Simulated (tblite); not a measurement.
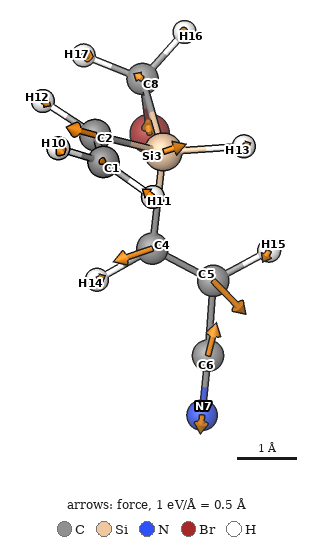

Starting geometry of C₆H₈BrNSi with the computed forces as orange arrows. Style: ball-and-stick. Shown from a free direction.

The calculation used tblite, GFN2-xTB geometry optimisation, gas phase. 

Is this structure relaxed? If not, where do the atoms go?

It isn't relaxed: the largest force vector, on a C atom, is 1.80 eV/Å. The final displacements have little in common with the starting forces (cosine between the two patterns 0.13). The Br atom moves most after the best rigid fit: 1.32 Å. By element the largest moves are Br 1.32 Å, H 0.85 Å, N 0.32 Å, C 0.22 Å, Si 0.07 Å. Some distances before and after: Br–C 3.035 → 3.666 Å, C–Si 1.821 → 1.882 Å, C–Si 1.844 → 1.889 Å, C–Si 1.892 → 1.917 Å. Bond angles that change, for instance: Si–C–C 118.7° → 124.0°, C–C–H 117.3° → 122.6°, H–C–H 119.9° → 115.8°. Among other motions, groups turn about C–Si by about 45°. After 111 geometry steps the energy has fallen by 0.360 eV. Cost: 1.8 s on 1 thread of Arm Neoverse N1 (shared host).
